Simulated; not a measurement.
AsH$_{5}$OSi···H$_{2}$S

Input

```
crystal:
  periodic: [false, false, false]
  atoms:
    - {symbol: Si, position_ang: [-0.295796, 0.048565, -1.159292]}
    - {symbol: S, position_ang: [1.924170, -1.482212, 1.469229]}
    - {symbol: H, position_ang: [-0.374655, -1.437434, -1.154017]}
    - {symbol: H, position_ang: [1.111155, 0.490872, -1.026421]}
    - {symbol: O, position_ang: [-0.791481, 0.673731, -2.606223]}
    - {symbol: H, position_ang: [1.376941, -1.691539, 2.676214]}
    - {symbol: As, position_ang: [-1.716104, 0.824737, 0.569855]}
    - {symbol: H, position_ang: [2.287597, -0.231333, 1.789199]}
    - {symbol: H, position_ang: [-1.692611, 0.495930, -2.878990]}
    - {symbol: H, position_ang: [-0.854355, 0.160438, 1.632255]}
    - {symbol: H, position_ang: [-0.974961, 2.148146, 0.688290]}
basis:
  gaussian: {orbitals: def2-TZVPP}
hamiltonian: {xc: pbe0, dispersion: d4}
output: {orbitals: {seedname: orbitals}}
```

Command:

```sh
dft run in.yaml --threads 8 --pin off --events-out ev --progress --plain --max-ram 19148MiB
```

The product side of a reaction path; geometry: PBE0-D4/def2-TZVP.

Level of theory: RKS PBE0-D4/def2-TZVPP.

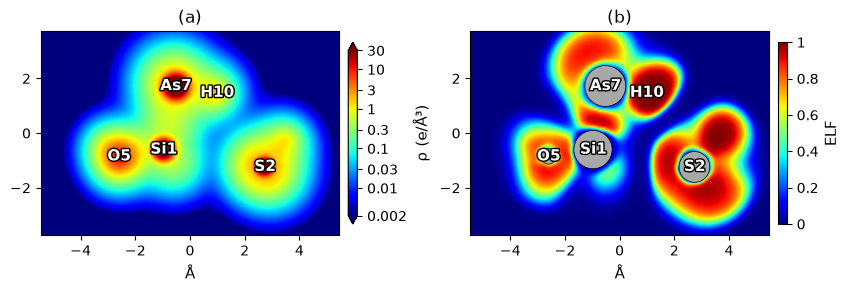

Figure 1. (a) total electron density; (b) electron localisation function on the plane of atoms Si1, As7 and H10. Grey discs cover the atomic cores in the ELF map.

Question: Read the bonding off the picture.

Answer: The plane passes through Si, S, O, As and H nuclei.
Si1···S2 (3.77 Å): the density falls to about 0.04 e/Å³ on the way; the ELF dips to about 0 between them; a weak contact between the two molecules.
Si–O (1.65 Å): ρ is about 1.2 e/Å³ halfway; the ELF peaks at about 0.90 between the atoms, as expected for a polar covalent bond.
Si–As (2.37 Å): ρ is about 0.65 e/Å³ halfway; the ELF peaks at about 0.95 between the atoms; a covalent bond.
As–H (1.52 Å): the density is about 1.1 e/Å³ at the midpoint; the ELF climbs to about 1 towards the hydrogen, as it does in any bond to H.
The ELF also peaks beside S2, O5 and As7, away from the bonds: lone-pair regions.

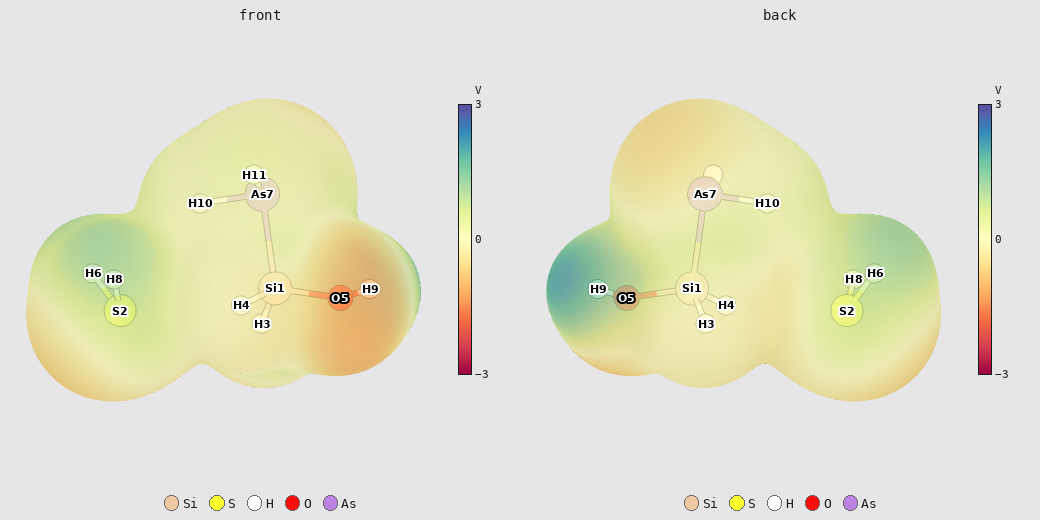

Figure 2. The electrostatic potential painted on the density surface at 0.001 e/bohr³, seen from the front and from behind; the colour scale runs from red (negative) to blue (positive).

Question: Which sites attract a positive test charge, and which a negative one?

Answer: A positive charge is drawn to the negative regions and a negative charge to the positive ones. The most negative region (about −1.1 V) lies over O5, the most positive (about +2.0 V) over H9. O5 is a likely acceptor of a hydrogen bond.

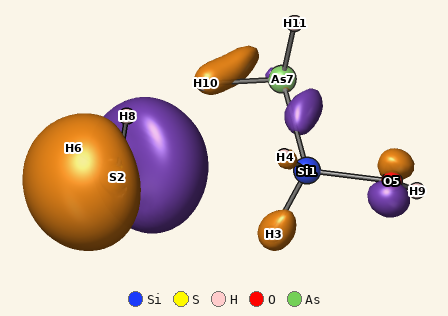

Figure 3. The HOMO−1 at ±0.1 Å⁻³ᐟ² (orange and purple are the two phases), seen at a tilt.

Question: Describe this orbital and give its energy.

Answer: By Hirshfeld shares it lies mainly on S2 (about 80 %); largely a lone pair of S2. Its energy is −7.62 eV.

The PBE0-D4/def2-TZVPP run behind this (11 atoms in its input) needed 3.7 s of wall time on 8 threads of Intel Xeon Platinum 8259CL. The host was shared, so the time is rough. The program was a development build.
